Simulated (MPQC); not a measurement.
**One shape, several levels: PH (SMILES [PH])**

Aim: a comparison of 3 runs (UHF/3-21G, ROPBELYP/6-31++G, UPBE0/def2-SVP) of PH. 

Program for the calculation: MPQC 2.3.1.

2 further runs of the same task are left out: 2 that didn't finish.

### Step 1. The molecule

PH: 2 atoms, total charge 0, spin state triplet. As SMILES, `[PH]`. The shape is that of a GFN2-xTB optimisation.

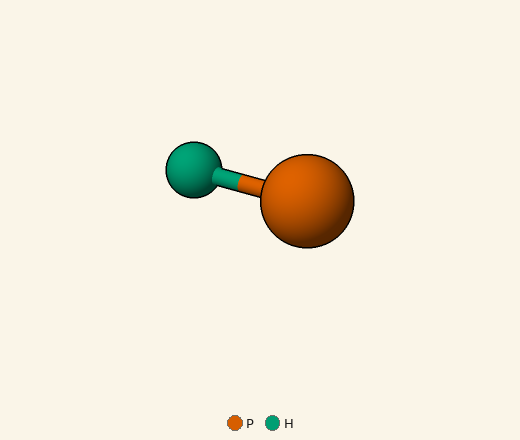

Viewed from a chosen angle; phosphorus orange, hydrogen teal.

### Step 2. Energy and forces at UHF/3-21G (run 1)

Input file run.in:

```
% emacs should use -*- KeyVal -*- mode
molecule<Molecule>: (
   symmetry = c1
   unit = bohr
   { atoms geometry } = {
      P  [ 0.00000000   0.00000000   0.00000000 ]
      H  [ 0.00000000   0.00000000   2.64385913 ]
   }
)
basis<GaussianBasisSet>: (
   name = "3-21G"
   molecule = $:molecule
   basisdir = "."
   puream = yes
)
mpqc: (
   checkpoint = no
   savestate = no
   restart = no
   do_energy = yes
   do_gradient = yes
   optimize = no
   mole<UHF>: (
      molecule = $:molecule
      basis = $:basis
      total_charge = 0
      multiplicity = 3
      memory = 1000000000
      print_evals = yes
      print_npa = yes
      maxiter = 120
      value_accuracy = 1e-08
      guess_wavefunction<ExtendedHuckelWfn>: (
         molecule = $:molecule
         total_charge = 0
         multiplicity = 3
         basis<GaussianBasisSet>: (
            name = "STO-3G"
            molecule = $:molecule
         )
      )
   )
)
```

The basis set 3-21G is read from a file made from the Basis Set Exchange's data (not shown).

Command:

```console
mpqc run.in > run.out
```

Output:

```text
MPQC: Massively Parallel Quantum Chemistry
[...]
  USCF::init: total charge = 0
[...]
  iter     1 energy = -306.8498763865 delta = 4.56038e-01
[...]
  <S^2>      = 2.010096
  total scf energy = -339.5522847637
[...]
Value of the MolecularEnergy: -339.5522847637
  Gradient of the MolecularEnergy:
      1    0.0000000002
      2    0.0000000022
      3    0.0166858984
      4   -0.0000000002
      5   -0.0000000022
      6   -0.0166858984
  Function Parameters:
    value_accuracy    = 5.165734e-09 (1.000000e-08) (computed)
    gradient_accuracy = 5.165734e-07 (1.000000e-06) (computed)
    hessian_accuracy  = 0.000000e+00 (1.000000e-04)
[...]
      symmetry = c1
[...]
      nbasis = 15
[...]
    nalpha = 9
    nbeta = 7
[...]
```

Wall time 0.2 s (1 thread of Intel Xeon Platinum 8488C (Sapphire Rapids), shared host).

### Step 3. Energy and gradient at ROPBELYP/6-31++G (run 2)

Input file input.in:

```
% emacs should use -*- KeyVal -*- mode
molecule<Molecule>: (
   symmetry = c1
   unit = bohr
   { atoms geometry } = {
      P  [ 0.00000000     0.00000000     0.00000000 ]
      H  [ 0.00000000     0.00000000     2.64385913 ]
   }
)
basis<GaussianBasisSet>: (
   name = "6-31++G"
   molecule = $:molecule
   puream = yes
)
mpqc: (
   checkpoint = no
   savestate = no
   restart = no
   do_energy = yes
   do_gradient = yes
   optimize = no
   mole<HSOSKS>: (
      molecule = $:molecule
      basis = $:basis
      total_charge = 0
      multiplicity = 3
      memory = 1000000000
      print_evals = yes
      print_npa = yes
      maxiter = 80
      functional<SumDenFunctional>: (
         a0 = 0
         coefs = [ 1 1 ]
         funcs: [ <PBEXFunctional>: () <LYPCFunctional>: () ]
      )
      integrator<RadialAngularIntegrator>: ( grid = fine )
      guess_wavefunction<HSOSHF>: (
         molecule = $:molecule
         total_charge = 0
         multiplicity = 3
         memory = 1000000000
         value_accuracy = 1e-3
         basis<GaussianBasisSet>: (
            name = "STO-2G"
            molecule = $:molecule
         )
      )
   )
)
```

Command:

```console
mpqc input.in > input.out
```

Output:

```text
MPQC: Massively Parallel Quantum Chemistry
[...]
      HSOSSCF::init: total charge = 0
[...]
      iter     1 energy = -327.7045804929 delta = 7.54503e-01
[...]
  Integrated electron density error = 0.000048018342
  iter     1 energy = -341.4149140335 delta = 3.71895e-01
  Integrated electron density error = 0.000075331139
  iter     2 energy = -341.7067111318 delta = 1.10797e-01
[...]
  Integrated electron density error = 0.000000014044
  iter    32 energy = -341.7178045658 delta = 6.23783e-08
  Integrated electron density error = 0.000000014044
  iter    33 energy = -341.7178045658 delta = 2.29009e-08
  Integrated electron density error = 0.000000014044
  iter    34 energy = -341.7178045658 delta = 1.05389e-08
[...]
  LUMO is    10   A =  -0.020972
  total scf energy = -341.7178045658
[...]
  Integrated electron density error = 0.000000007767
  Total Gradient:
[...]
Value of the MolecularEnergy: -341.7178045658
  Gradient of the MolecularEnergy:
      1   -0.0000000047
      2   -0.0000000047
      3    0.0331185336
      4    0.0000000047
      5    0.0000000047
      6   -0.0331185336
  Restricted Open Shell Kohn-Sham (HSOSKS) Parameters:
    Function Parameters:
      value_accuracy    = 4.522450e-09 (1.000000e-08) (computed)
      gradient_accuracy = 4.522450e-07 (1.000000e-06) (computed)
      hessian_accuracy  = 0.000000e+00 (1.000000e-04)
[...]
        symmetry = c1
[...]
        nbasis = 20
[...]
```

It took 3.6 s on 1 thread of Intel Xeon Platinum 8488C (Sapphire Rapids), shared host.

### Step 4. Energy and forces at UPBE0/def2-SVP (run 3)

Input file job.in:

```
molecule<Molecule>: (
    symmetry = c1
    unit = angstrom
    { atoms geometry } = {
        P  [ 0.000000 0.000000 0.000000 ]
        H  [ 0.000000 0.000000 1.399070 ]
    }
)
basis<GaussianBasisSet>: (
    name = "def2-SVP"
    molecule = $:molecule
    basisdir = "."
    puream = yes
)
mpqc: (
    checkpoint = no
    savestate = no
    restart = no
    do_energy = yes
    do_gradient = yes
    optimize = no
    mole<UKS>: (
        molecule = $:molecule
        basis = $:basis
        total_charge = 0
        multiplicity = 3
        memory = 1000000000
        print_evals = yes
        print_npa = yes
        maxiter = 120
        value_accuracy = 1e-08
        functional<SumDenFunctional>: (
            a0 = 0.25
            coefs = [ 0.75 1 ]
            funcs: [ <PBEXFunctional>: () <PBECFunctional>: () ]
        )
        integrator<RadialAngularIntegrator>: ( grid = xfine )
        guess_wavefunction<ExtendedHuckelWfn>: (
            molecule = $:molecule
            total_charge = 0
            multiplicity = 3
            basis<GaussianBasisSet>: (
                name = "STO-3G"
                molecule = $:molecule
            )
        )
    )
)
```

The basis set def2-SVP is read from a file made from the Basis Set Exchange's data (not shown).

Command:

```console
mpqc -o job.out job.in
```

Output:

```text
MPQC: Massively Parallel Quantum Chemistry
[...]
  USCF::init: total charge = 0
[...]
  Integrated electron density error = 0.000020044219
  iter     1 energy = -301.5161161514 delta = 2.88801e-01
  Integrated electron density error = -0.000006886686
  iter     2 energy = -341.1206522050 delta = 2.38900e-01
[...]
  Integrated electron density error = 0.000000000433
  iter    25 energy = -341.6371706306 delta = 1.96261e-08
  Integrated electron density error = 0.000000000433
  iter    26 energy = -341.6371706306 delta = 2.22107e-08
  Integrated electron density error = 0.000000000433
  iter    27 energy = -341.6371706306 delta = 1.18418e-08
[...]
  <S^2>      = 2.007162
  total scf energy = -341.6371706306
[...]
  Integrated electron density error = 0.000000000593
  Total Gradient:
[...]
Value of the MolecularEnergy: -341.6371706306
  Gradient of the MolecularEnergy:
      1   -0.0000000104
      2   -0.0000000134
      3    0.0165584366
      4    0.0000000104
      5    0.0000000134
      6   -0.0165584366
  Unrestricted Kohn-Sham (UKS) Parameters:
    Function Parameters:
      value_accuracy    = 7.139681e-09 (1.000000e-08) (computed)
      gradient_accuracy = 7.139681e-07 (1.000000e-06) (computed)
      hessian_accuracy  = 0.000000e+00 (1.000000e-04)
[...]
        symmetry = c1
[...]
        nbasis = 23
[...]
      nalpha = 9
      nbeta = 7
[...]
```

Wall time 6 s (1 thread of Intel Xeon Platinum 8488C (Sapphire Rapids), shared host).

### Step 5. All runs side by side

```
run             level  starting guess  SCF convergence threshold  energy (Eh)   ⟨S²⟩  largest force (eV/Å)  wall time
  1         UHF/3-21G   huckel STO-3G                      1e-08  -339.552285  2.010                 0.858      0.2 s
  2  ROPBELYP/6-31++G          STO-2G                          –  -341.717805      –                 1.703      3.6 s
  3    UPBE0/def2-SVP   huckel STO-3G                      1e-08  -341.637171  2.007                 0.851        6 s
```

### Step 6. Outcome

| quantity | value |
| --- | --- |
| run 3: total energy | -341.63717 Eh |
| run 3: ⟨S²⟩ | 2.007 |
| run 3: largest force on an atom | 0.851 eV/Å |

**Reading.** Totals of different functionals can't be ranked against each other. All runs together took 9.8 s, the longest 6 s.
